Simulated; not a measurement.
**Run report: CdSb2Si, molecular dynamics (part 1 of 2)**

System: CdSb2Si (4 atoms in the cell).
Method: DFT, PBE, plane waves, PAW, no spin polarisation.

The structure was built on a prototype by a generator; it need not be a known phase. The geometry comes from this level: r2SCAN. It belongs to a series of runs on one base structure; here: NVT, Langevin thermostat at 200 K.

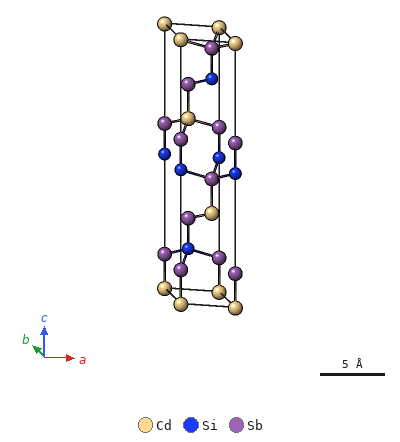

Figure 1. The starting structure (ball-and-stick view of the cell 3 times as large as that of the calculation, set on its symmetry axes, seen at an oblique angle). An atom can appear more than once, as a periodic image.

### The input
```yaml
crystal:
  lattice:
    - [2.2150481165, 1.2788586264, 7.3078419884]
    - [-2.2150481165, 1.2788586264, 7.3078419884]
    - [0.0, -2.5577172527, 7.3078419885]
  atoms:
    - { symbol: Cd, position: [1.0031207479, 0.0031207479, 0.0031207479] }
    - { symbol: Si, position: [0.4946239112, 0.4946239112, 0.4946239112] }
    - { symbol: Sb, position: [0.3792446068, 0.3792446068, 0.3792446068] }
    - { symbol: Sb, position: [0.8730107339, 0.8730107339, 0.8730107339] }
kpoints:
  mp_grid: { grid: [4, 4, 4] }
hamiltonian:
  xc: pbe
scf:
  occupations: { method: fermi_dirac, width: 0.02 }
md:
  ensemble: nvt_langevin
  temperature: 200
  timestep: 1.0
  n_steps: 40
  initial_velocities: maxwell_boltzmann
  seed: 8187
```

Machine: 4 threads of Arm Neoverse V1, 112 GiB of memory available, shared host.

Run as:
```bash
dft run input.yaml --threads 4 --pin off --max-ram 3686MiB --backend cpu --events-out ev --progress --plain --runs-dir out
```

### The program's output
```
Warning: md: disabling space-group detection — thermal motion breaks the input geometry's symmetry, so no spatial operation reduces the k-mesh or symmetrises the density; time reversal is kept, so that k and −k are solved as one point where they differ and the mesh holds both, and exact exchange and, on two spinor components, a DFT+U term hold to it where the run has them: on two components no moment then forms, and a state that bears one, which a typed moment (crystal.atoms[].spin; refused beside efield: under a hybrid functional) reaches, can lie lower, under hf by electronvolts; crystal.symmetry.detect: false (a key that needs symmetry detection or time reversal refuses this as the deck is read) with time_reversal: false beside it drops time reversal too
basis.fft_grid_basis auto: the FFT boxes are laid along the combinations [[1, 0, -1], [0, 1, -1], [0, 0, 1]] of the cell's own vectors, 4.430, 4.430 and 7.743 Å long. The dense box has 30×30×54 points. Along the cell's own vectors, as sized, it would have 54×54×54, 3.24 times as many. Of the 6 symmetry operations that the crystal satisfies within crystal.symmetry.tolerance (time reversal apart; of a slab, those that keep its plane) the dense box along the cell's own vectors carries 6, and the one as laid loses 4 of those. basis.fft_grid_basis: typed keeps the cell's own vectors: state it where this run's energies or levels are differenced outside the engine with another run's, or held beside a run that keeps those vectors.
Engine: dft, aarch64-unknown-linux-gnu
Pseudopotentials: kind: paw
Pseudopotential: Cd, paw, valence charge 20, recommended cutoff 420 eV (normal), Cd.paw
Pseudopotential: Si, paw, valence charge 4, recommended cutoff 420 eV (normal), Si.paw
Pseudopotential: Sb, paw, valence charge 15, recommended cutoff 420 eV (normal), Sb.paw
Functional definition: PBE
  parameter kappa = 0.804
  parameter beta = 0.06672455060314922
  exchange = pbe_x(kappa = kappa, mu = beta*pi^2/3)
  correlation = pbe_c(beta = beta)
Crystal: 4 atoms, lattice volume = 124.207 Å³
Basis set: ecut = 420 eV, 2437 PW (Γ), FFT grids on a1−a3, a2−a3, a3, exchange–correlation on 60×60×108 points (8 copies of the dense FFT grid, shifted against one another)
Bands: 33, of which v1, the nominal top of the filled ones, is band 27 counted from 1 (26 counted from 0)
Symmetry: 1 space group operations
k-points: 36 of 64 (time reversal used)
Non-local potential: Cd, projectors of the file, l = 0: 3, l = 1: 2, l = 2: 2, l = 3: 1
Non-local potential: Si, projectors of the file, l = 0: 2, l = 1: 2, l = 2: 2
Non-local potential: Sb, projectors of the file, l = 0: 2, l = 1: 2, l = 2: 2, l = 3: 2
PAW form: soft (Blöchl's): semilocal exchange-correlation on the pseudo side does not see the compensation charge
PAW one-centre angular grid: Cd, 590 points (default); XC on 64 Gauss nodes
PAW one-centre angular grid: Si, 110 points (default); XC on 64 Gauss nodes
PAW one-centre angular grid: Sb, 590 points (default); XC on 64 Gauss nodes
Initial density: superposition of atomic densities (neutral atoms: chi_scale 0, normalization atom), corrected by the library's trained network
Initial wavefunctions: pseudopotential atomic-orbital guess
Functional: x = pbe(κ = 0.804, μ = 0.2195149727645171), c = pbe(β = 0.06672455060314922)
SCF iter   1: F=—  HF=-21858.532625 eV  |F-HF|=—  |Δ(HF+E_count)|=         —  Δρ=1.55e-3  dr2=1.52e-2  ethr=1.77e-3  ⟨swp⟩=7.3  Hψ=5249  notcnv=0
preconditioner: auto → LDOS  [insulator: Δε(μ)=0.126 eV  Ē_g=9.281 eV  σ=0.020 eV  W_gap=0.82  n_scr=28 (ndim 8)  ℏωp=17.0 eV  f_vac=0.083  D(μ)=1.45/eV (n_scr^D=2)  ε∞_Penn≈4.4  β→1.0]
SCF iter   2: F=—  HF=-21858.532403 eV  |F-HF|=—  |Δ(HF+E_count)|=   2.22e-4  Δρ=1.29e-3  dr2=6.01e-3  ethr=2.82e-5  ⟨swp⟩=3.0  Hψ=2617  notcnv=0  defer=42
SCF iter   3: F=—  HF=-21858.531253 eV  |F-HF|=—  |Δ(HF+E_count)|=   1.15e-3  Δρ=4.80e-4  dr2=9.93e-4  ethr=1.11e-5  ⟨swp⟩=2.5  Hψ=2119  notcnv=0  defer=42
SCF iter   4: F=—  HF=-21858.531098 eV  |F-HF|=—  |Δ(HF+E_count)|=   1.54e-4  Δρ=1.22e-4  dr2=6.02e-5  ethr=1.84e-6  ⟨swp⟩=2.0  Hψ=1794  notcnv=0  defer=42
SCF iter   5: F=—  HF=-21858.531079 eV  |F-HF|=—  |Δ(HF+E_count)|=   1.98e-5  Δρ=5.53e-5  dr2=4.00e-6  ethr=1.12e-7  ⟨swp⟩=2.0  Hψ=1636  notcnv=0  defer=42
SCF iter   6: F=—  HF=-21858.531075 eV  |F-HF|=—  |Δ(HF+E_count)|=   3.40e-6  Δρ=1.61e-5  dr2=4.52e-7  ethr=7.41e-9  ⟨swp⟩=2.0  Hψ=2088  notcnv=0  defer=42
SCF iter   7: F=—  HF=-21858.531075 eV  |F-HF|=—  |Δ(HF+E_count)|=   3.26e-7  Δρ=7.49e-6  dr2=6.87e-8  ethr=8.36e-10  ⟨swp⟩=2.0  Hψ=1862  notcnv=0  defer=42
SCF iter   8: F=—  HF=-21858.531075 eV  |F-HF|=—  |Δ(HF+E_count)|=  9.35e-10  Δρ=1.64e-6  dr2=6.56e-9  ethr=1.27e-10  ⟨swp⟩=2.0  Hψ=2085  notcnv=0  defer=42
SCF iter   9: F=-21858.531075 eV  HF=-21858.531075 eV  |F-HF|=1.13e-10  |Δ(HF+E_count)|=   3.02e-9  Δρ=7.07e-7  dr2=8.45e-10  ethr=7.41e-12  ⟨swp⟩=4.9  Hψ=3819  notcnv=0
SCF 1 converged in 9 iterations: F = -21858.531075 eV  dr2 = 8.45e-10
  greatest PAW one-centre occupation: 1.000 electrons in one spin orbital (limit 2), on the Cd atom at site 0 (counted from 0), in its partial waves of l = 0
md step     0: t =     0.00 fs  T =   150.0 K  F+E_penalty+E_count = -21858.53107549 eV  E_kin = 0.077556 eV  (9 SCF iters)
Initial density: handed on by an earlier stage of this run
Initial wavefunctions: those handed on with the density
iter 1 solved again at ethr=1.18e-7 eV; its pass at ethr=3.10e-3 eV (dr2=6.37e-5 eV) is discarded
SCF iter   1: F=—  HF=-21858.531580 eV  |F-HF|=—  |Δ(HF+E_count)|=         —  Δρ=1.08e-4  dr2=1.46e-5  ethr=1.18e-7  ⟨swp⟩=3.0  Hψ=6420  notcnv=0
preconditioner: auto → LDOS  [insulator: Δε(μ)=0.067 eV  Ē_g=9.258 eV  σ=0.020 eV  W_gap=0.64  n_scr=28 (ndim 8)  ℏωp=17.0 eV  f_vac=0.084  D(μ)=2.58/eV (n_scr^D=16)  ε∞_Penn≈4.4  β→1.0]
SCF iter   2: F=—  HF=-21858.531573 eV  |F-HF|=—  |Δ(HF+E_count)|=   6.80e-6  Δρ=5.39e-5  dr2=4.21e-6  ethr=2.70e-8  ⟨swp⟩=2.0  Hψ=2019  notcnv=0
SCF iter   3: F=—  HF=-21858.531550 eV  |F-HF|=—  |Δ(HF+E_count)|=   2.30e-5  Δρ=1.77e-5  dr2=5.55e-7  ethr=7.80e-9  ⟨swp⟩=2.0  Hψ=2019  notcnv=0
SCF iter   4: F=—  HF=-21858.531550 eV  |F-HF|=—  |Δ(HF+E_count)|=   1.16e-7  Δρ=4.27e-6  dr2=3.96e-8  ethr=1.03e-9  ⟨swp⟩=2.0  Hψ=1994  notcnv=0
SCF iter   5: F=—  HF=-21858.531550 eV  |F-HF|=—  |Δ(HF+E_count)|=  1.46e-10  Δρ=1.75e-6  dr2=5.87e-9  ethr=7.33e-11  ⟨swp⟩=2.0  Hψ=2018  notcnv=0
SCF iter   6: F=-21858.531550 eV  HF=-21858.531550 eV  |F-HF|=9.09e-11  |Δ(HF+E_count)|=  4.37e-11  Δρ=3.97e-7  dr2=3.19e-10  ethr=7.41e-12  ⟨swp⟩=4.9  Hψ=3852  notcnv=0
SCF 2 converged in 6 iterations: F = -21858.531550 eV  dr2 = 3.19e-10
md step     1: t =     1.00 fs  T =   146.1 K  F+E_penalty+E_count = -21858.53155008 eV  E_kin = 0.075549 eV  (6 SCF iters)
[... from here on the SCF iterations and repeated set-up lines of each step are left out, up to the last step ...]
SCF 3 converged in 6 iterations: F = -21858.531886 eV  dr2 = 2.95e-10
md step     2: t =     2.00 fs  T =   134.6 K  F+E_penalty+E_count = -21858.53188581 eV  E_kin = 0.069603 eV  (6 SCF iters)
SCF 4 converged in 6 iterations: F = -21858.532091 eV  dr2 = 3.01e-10
md step     3: t =     3.00 fs  T =   157.9 K  F+E_penalty+E_count = -21858.53209109 eV  E_kin = 0.081648 eV  (6 SCF iters)
SCF 5 converged in 6 iterations: F = -21858.532217 eV  dr2 = 3.13e-10
md step     4: t =     4.00 fs  T =   160.3 K  F+E_penalty+E_count = -21858.53221672 eV  E_kin = 0.082892 eV  (6 SCF iters)
SCF 6 converged in 4 iterations: F = -21858.532253 eV  dr2 = 5.62e-10
md step     5: t =     5.00 fs  T =   161.4 K  F+E_penalty+E_count = -21858.53225319 eV  E_kin = 0.083438 eV  (4 SCF iters)
SCF 7 converged in 3 iterations: F = -21858.532184 eV  dr2 = 3.06e-9
md step     6: t =     6.00 fs  T =   136.6 K  F+E_penalty+E_count = -21858.53218382 eV  E_kin = 0.070605 eV  (3 SCF iters)
SCF 8 converged in 3 iterations: F = -21858.532107 eV  dr2 = 3.55e-9
md step     7: t =     7.00 fs  T =   117.7 K  F+E_penalty+E_count = -21858.53210682 eV  E_kin = 0.060857 eV  (3 SCF iters)
SCF 9 converged in 4 iterations: F = -21858.532047 eV  dr2 = 3.39e-10
md step     8: t =     8.00 fs  T =   121.5 K  F+E_penalty+E_count = -21858.53204713 eV  E_kin = 0.062826 eV  (4 SCF iters)
SCF 10 converged in 3 iterations: F = -21858.531917 eV  dr2 = 2.24e-9
md step     9: t =     9.00 fs  T =   136.4 K  F+E_penalty+E_count = -21858.53191736 eV  E_kin = 0.070533 eV  (3 SCF iters)
SCF 11 converged in 5 iterations: F = -21858.531736 eV  dr2 = 2.97e-9
md step    10: t =    10.00 fs  T =   121.0 K  F+E_penalty+E_count = -21858.53173603 eV  E_kin = 0.062561 eV  (5 SCF iters)
SCF 12 converged in 4 iterations: F = -21858.531529 eV  dr2 = 7.54e-10
md step    11: t =    11.00 fs  T =   147.3 K  F+E_penalty+E_count = -21858.53152942 eV  E_kin = 0.076162 eV  (4 SCF iters)
SCF 13 converged in 4 iterations: F = -21858.531271 eV  dr2 = 5.82e-10
md step    12: t =    12.00 fs  T =   159.3 K  F+E_penalty+E_count = -21858.53127133 eV  E_kin = 0.082355 eV  (4 SCF iters)
SCF 14 converged in 4 iterations: F = -21858.530998 eV  dr2 = 2.32e-10
md step    13: t =    13.00 fs  T =   169.9 K  F+E_penalty+E_count = -21858.53099796 eV  E_kin = 0.087829 eV  (4 SCF iters)
SCF 15 converged in 3 iterations: F = -21858.530629 eV  dr2 = 2.25e-9
md step    14: t =    14.00 fs  T =   188.6 K  F+E_penalty+E_count = -21858.53062906 eV  E_kin = 0.097529 eV  (3 SCF iters)
SCF 16 converged in 3 iterations: F = -21858.530068 eV  dr2 = 3.32e-9
md step    15: t =    15.00 fs  T =   231.0 K  F+E_penalty+E_count = -21858.53006809 eV  E_kin = 0.119423 eV  (3 SCF iters)
SCF 17 converged in 3 iterations: F = -21858.529390 eV  dr2 = 3.24e-9
md step    16: t =    16.00 fs  T =   224.0 K  F+E_penalty+E_count = -21858.52938992 eV  E_kin = 0.115842 eV  (3 SCF iters)
SCF 18 converged in 3 iterations: F = -21858.528657 eV  dr2 = 1.71e-9
md step    17: t =    17.00 fs  T =   211.1 K  F+E_penalty+E_count = -21858.52865655 eV  E_kin = 0.109145 eV  (3 SCF iters)
SCF 19 converged in 3 iterations: F = -21858.527792 eV  dr2 = 1.87e-9
md step    18: t =    18.00 fs  T =   220.8 K  F+E_penalty+E_count = -21858.52779178 eV  E_kin = 0.114139 eV  (3 SCF iters)
SCF 20 converged in 3 iterations: F = -21858.526772 eV  dr2 = 2.55e-9
md step    19: t =    19.00 fs  T =   231.3 K  F+E_penalty+E_count = -21858.52677162 eV  E_kin = 0.119597 eV  (3 SCF iters)
SCF 21 converged in 6 iterations: F = -21858.525600 eV  dr2 = 3.02e-10
md step    20: t =    20.00 fs  T =   228.0 K  F+E_penalty+E_count = -21858.52559955 eV  E_kin = 0.117910 eV  (6 SCF iters)
SCF 22 converged in 4 iterations: F = -21858.524199 eV  dr2 = 5.31e-10
md step    21: t =    21.00 fs  T =   236.6 K  F+E_penalty+E_count = -21858.52419913 eV  E_kin = 0.122338 eV  (4 SCF iters)
SCF 23 converged in 3 iterations: F = -21858.522736 eV  dr2 = 3.54e-9
md step    22: t =    22.00 fs  T =   203.0 K  F+E_penalty+E_count = -21858.52273577 eV  E_kin = 0.104953 eV  (3 SCF iters)
SCF 24 converged in 3 iterations: F = -21858.521338 eV  dr2 = 2.85e-9
md step    23: t =    23.00 fs  T =   181.6 K  F+E_penalty+E_count = -21858.52133844 eV  E_kin = 0.093890 eV  (3 SCF iters)
SCF 25 converged in 3 iterations: F = -21858.519913 eV  dr2 = 2.96e-9
md step    24: t =    24.00 fs  T =   178.5 K  F+E_penalty+E_count = -21858.51991307 eV  E_kin = 0.092285 eV  (3 SCF iters)
SCF 26 converged in 3 iterations: F = -21858.518410 eV  dr2 = 1.43e-9
md step    25: t =    25.00 fs  T =   200.9 K  F+E_penalty+E_count = -21858.51840979 eV  E_kin = 0.103869 eV  (3 SCF iters)
SCF 27 converged in 3 iterations: F = -21858.516849 eV  dr2 = 3.38e-9
md step    26: t =    26.00 fs  T =   201.1 K  F+E_penalty+E_count = -21858.51684935 eV  E_kin = 0.103958 eV  (3 SCF iters)
SCF 28 converged in 3 iterations: F = -21858.515140 eV  dr2 = 2.51e-9
md step    27: t =    27.00 fs  T =   211.0 K  F+E_penalty+E_count = -21858.51513999 eV  E_kin = 0.109080 eV  (3 SCF iters)
SCF 29 converged in 3 iterations: F = -21858.513250 eV  dr2 = 1.70e-9
md step    28: t =    28.00 fs  T =   204.9 K  F+E_penalty+E_count = -21858.51324970 eV  E_kin = 0.105935 eV  (3 SCF iters)
SCF 30 converged in 4 iterations: F = -21858.511294 eV  dr2 = 2.29e-10
md step    29: t =    29.00 fs  T =   198.5 K  F+E_penalty+E_count = -21858.51129428 eV  E_kin = 0.102612 eV  (4 SCF iters)
SCF 31 converged in 6 iterations: F = -21858.509141 eV  dr2 = 2.81e-10
md step    30: t =    30.00 fs  T =   204.5 K  F+E_penalty+E_count = -21858.50914106 eV  E_kin = 0.105739 eV  (6 SCF iters)
SCF 32 converged in 4 iterations: F = -21858.506818 eV  dr2 = 3.91e-10
md step    31: t =    31.00 fs  T =   193.4 K  F+E_penalty+E_count = -21858.50681832 eV  E_kin = 0.100001 eV  (4 SCF iters)
SCF 33 converged in 4 iterations: F = -21858.504625 eV  dr2 = 7.93e-10
md step    32: t =    32.00 fs  T =   208.1 K  F+E_penalty+E_count = -21858.50462522 eV  E_kin = 0.107589 eV  (4 SCF iters)
SCF 34 converged in 3 iterations: F = -21858.502668 eV  dr2 = 2.40e-9
md step    33: t =    33.00 fs  T =   206.4 K  F+E_penalty+E_count = -21858.50266772 eV  E_kin = 0.106731 eV  (3 SCF iters)
SCF 35 converged in 3 iterations: F = -21858.500926 eV  dr2 = 1.80e-9
md step    34: t =    34.00 fs  T =   173.6 K  F+E_penalty+E_count = -21858.50092604 eV  E_kin = 0.089734 eV  (3 SCF iters)
SCF 36 converged in 3 iterations: F = -21858.499384 eV  dr2 = 1.29e-9
md step    35: t =    35.00 fs  T =   174.8 K  F+E_penalty+E_count = -21858.49938428 eV  E_kin = 0.090398 eV  (3 SCF iters)
SCF 37 converged in 3 iterations: F = -21858.497767 eV  dr2 = 1.18e-9
md step    36: t =    36.00 fs  T =   181.3 K  F+E_penalty+E_count = -21858.49776703 eV  E_kin = 0.093726 eV  (3 SCF iters)
SCF 38 converged in 3 iterations: F = -21858.495940 eV  dr2 = 2.83e-9
md step    37: t =    37.00 fs  T =   206.4 K  F+E_penalty+E_count = -21858.49593950 eV  E_kin = 0.106742 eV  (3 SCF iters)
SCF 39 converged in 3 iterations: F = -21858.494170 eV  dr2 = 1.80e-9
md step    38: t =    38.00 fs  T =   219.2 K  F+E_penalty+E_count = -21858.49417036 eV  E_kin = 0.113312 eV  (3 SCF iters)
SCF 40 converged in 3 iterations: F = -21858.492605 eV  dr2 = 2.96e-9
md step    39: t =    39.00 fs  T =   189.9 K  F+E_penalty+E_count = -21858.49260485 eV  E_kin = 0.098184 eV  (3 SCF iters)
iter 1 solved again at ethr=1.23e-7 eV; its pass at ethr=3.10e-3 eV (dr2=6.66e-5 eV) is discarded
SCF iter   1: F=—  HF=-21858.491295 eV  |F-HF|=—  |Δ(HF+E_count)|=         —  Δρ=1.25e-4  dr2=1.46e-5  ethr=1.23e-7  ⟨swp⟩=3.0  Hψ=6410  notcnv=0
preconditioner: auto → LDOS  [metal: Δε(μ)=0.042 eV  Ē_g=9.243 eV  σ=0.020 eV  W_gap=0.39  n_scr=28 (ndim 8)  ℏωp=17.0 eV  f_vac=0.082  D(μ)=1.75/eV (n_scr^D=2)  β→1.0]
SCF iter   2: F=—  HF=-21858.491312 eV  |F-HF|=—  |Δ(HF+E_count)|=   1.72e-5  Δρ=4.99e-5  dr2=3.63e-6  ethr=2.70e-8  ⟨swp⟩=2.0  Hψ=2017  notcnv=0
SCF iter   3: F=—  HF=-21858.491298 eV  |F-HF|=—  |Δ(HF+E_count)|=   1.37e-5  Δρ=2.00e-5  dr2=6.30e-7  ethr=6.71e-9  ⟨swp⟩=2.0  Hψ=2018  notcnv=0
SCF iter   4: F=—  HF=-21858.491298 eV  |F-HF|=—  |Δ(HF+E_count)|=   1.90e-7  Δρ=4.53e-6  dr2=2.90e-8  ethr=1.17e-9  ⟨swp⟩=2.0  Hψ=2006  notcnv=0
SCF iter   5: F=-21858.491298 eV  HF=-21858.491298 eV  |F-HF|=1.38e-9  |Δ(HF+E_count)|=   3.80e-9  Δρ=1.40e-6  dr2=2.88e-9  ethr=7.41e-12  ⟨swp⟩=5.0  Hψ=4526  notcnv=0
SCF 41 converged in 5 iterations: F = -21858.491298 eV  dr2 = 2.88e-9
md step    40: t =    40.00 fs  T =   194.3 K  F+E_penalty+E_count = -21858.49129805 eV  E_kin = 0.100474 eV  (5 SCF iters)
```

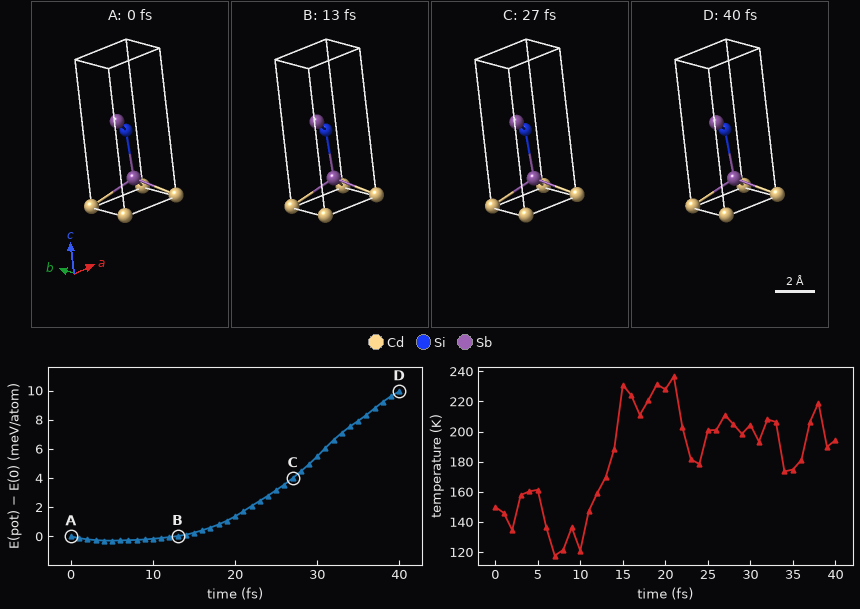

Figure 2. Frames of the molecular dynamics (ball-and-stick, reduced simulation cell, seen slightly off an axis) above the curves, on which the letters mark them. The trajectory kept here has 41 frames over 40 fs. The temperature starts at 150 K, ranges from 118 to 237 K and averages 200 K over the second half. The potential energy ends 9.9 meV/atom above its first value. With the common drift removed, the root-mean-square displacement is 0.09 Å.

```
SCF converged after 5 iterations
Free energy (F): -21858.491298 eV
Harris-Foulkes:  -21858.491298 eV  (|F-HF|=1.38e-9)
Internal energy: -21858.488825 eV  (E = F + TS)
E sigma→0 (E₀):  -21858.490061 eV
Entropy (-TS):   -0.002473 eV (-0.618 meV/atom)
Fermi energy:    7.536883 eV
--- Per-component energies (eV) ---
  E_band       = -917.810065
  E_kinetic    = 957.799696
  E_local      = -8334.854732  (includes V_loc(G=0)·N_el)
  E_nonlocal   = 783.772011
  E_hartree    = 3834.033334
  E_xc         = -507.976695
  E_vxc        = -459.804151  (∫ρ·V_xc dr)
  E_paw        = -13747.084623  (= ΣΔE_a)
  E_vpaw       = -1532.787955  (= ΣTr[D̂ρ^β])
  E_aug_tail   = 0.000017  (compensation charges beyond the density's cutoff)
  E_ewald      = -4844.177834
  E_smearing   = -0.002473  (= −TS)
  E_closure    = 0.000000  (closes the sum)
  Σ components = -21858.491298   (vs F -21858.491298, Δ=0.00e0)
--- Forces (eV/Å), atoms counted from 1 ---
  atom   1  Cd    -0.00126829    -0.36617036    -0.36272822
  atom   2  Si     0.26119230    -0.03398765    -0.49588496
  atom   3  Sb    -0.02375475     0.38338571     0.28239426
  atom   4  Sb    -0.23617330     0.01677220     0.57621824
  max |Σ_I F_I| component: 4.03e-6 eV/Å
--- MD trajectory: 40 steps, t = 0.0 → 40.0 fs ---
  final state: T = 194.3 K   F+E_penalty+E_count = -21858.49129805 eV   E_kin = 0.100474 eV
```

### Trajectory as extended XYZ (Å, eV, eV/Å), 41 frames, from step=0 to step=40
```
4
Lattice="2.2150 1.2789 7.3078 -2.2150 1.2789 7.3078 0.0000 -2.5577 7.3078" Properties=species:S:1:pos:R:3:forces:R:3 step=0 time_fs=0.0 energy=-21858.53107 temperature=150.0
Cd    2.2150    1.2789    7.3763    0.0000   0.0000  -0.0147
Si    0.0000    0.0000   10.8439    0.0000   0.0000   0.2704
Sb    0.0000    0.0000    8.3144    0.0000   0.0000  -0.1074
Sb    0.0000    0.0000   19.1395    0.0000   0.0000  -0.1483
4
Lattice="2.2150 1.2789 7.3078 -2.2150 1.2789 7.3078 0.0000 -2.5577 7.3078" Properties=species:S:1:pos:R:3:forces:R:3 step=1 time_fs=1.0 energy=-21858.53155 temperature=146.1
Cd    2.2161    1.2798    7.3773    0.0034  -0.0067  -0.0238
Si   -0.0016    0.0009   10.8451    0.0003  -0.0063   0.2519
Sb    0.0013   -0.0002    8.3147   -0.0027   0.0081  -0.1019
Sb   -0.0018   -0.0007   19.1379   -0.0010   0.0050  -0.1261
4
Lattice="2.2150 1.2789 7.3078 -2.2150 1.2789 7.3078 0.0000 -2.5577 7.3078" Properties=species:S:1:pos:R:3:forces:R:3 step=2 time_fs=2.0 energy=-21858.53189 temperature=134.6
Cd    2.2173    1.2807    7.3781    0.0062  -0.0142  -0.0324
Si   -0.0031    0.0020   10.8461    0.0007  -0.0128   0.2366
Sb    0.0026   -0.0005    8.3151   -0.0048   0.0170  -0.0989
Sb   -0.0035   -0.0013   19.1363   -0.0021   0.0101  -0.1054
4
Lattice="2.2150 1.2789 7.3078 -2.2150 1.2789 7.3078 0.0000 -2.5577 7.3078" Properties=species:S:1:pos:R:3:forces:R:3 step=3 time_fs=3.0 energy=-21858.53209 temperature=157.9
Cd    2.2185    1.2817    7.3790    0.0086  -0.0236  -0.0408
Si   -0.0047    0.0032   10.8470    0.0017  -0.0193   0.2248
Sb    0.0040   -0.0009    8.3158   -0.0065   0.0278  -0.0993
Sb   -0.0052   -0.0018   19.1347   -0.0037   0.0151  -0.0847
```

Timing: the PBE dynamics run behind this (4 atoms in its input) needed 91 s of wall time on 4 threads of Arm Neoverse V1. The machine was shared, and the program was a development build.
